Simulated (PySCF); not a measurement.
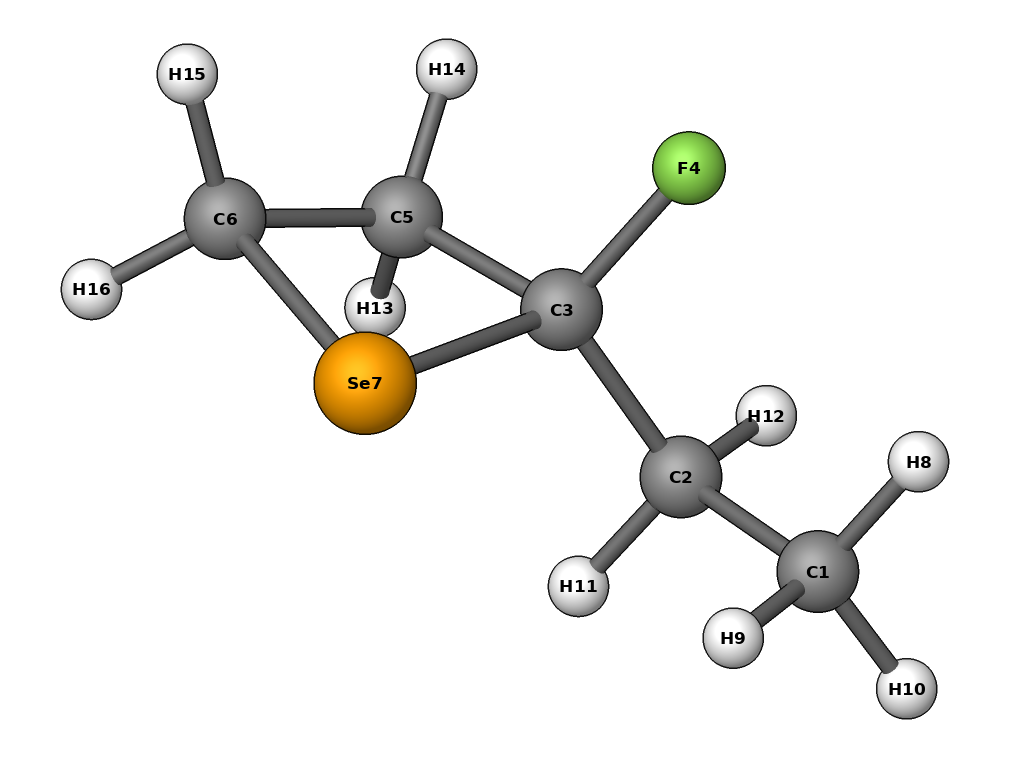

The questions are on isotropic NMR shieldings of the H atoms. The geometry was computed by an optimisation with PBE0-D3(BJ)/def2-SVP. No frequency run is at hand to confirm it as a minimum. Level of theory: GIAO PBE0/pcSseg-1 NMR shielding, non-relativistic, IEF-PCM water (PySCF 2.14.0).

List the isotropic NMR shieldings of the H atoms.

```
atom  σ (ppm)
  H8    30.29
  H9    30.45
 H10    30.19
 H11    29.38
 H12    29.24
 H13    27.82
 H14    28.18
 H15    27.78
 H16    28.46
```

Timing: the PBE0/pcSseg-1 NMR shielding run behind this (16 atoms in its input) took 26 s on one thread (processor not recorded).
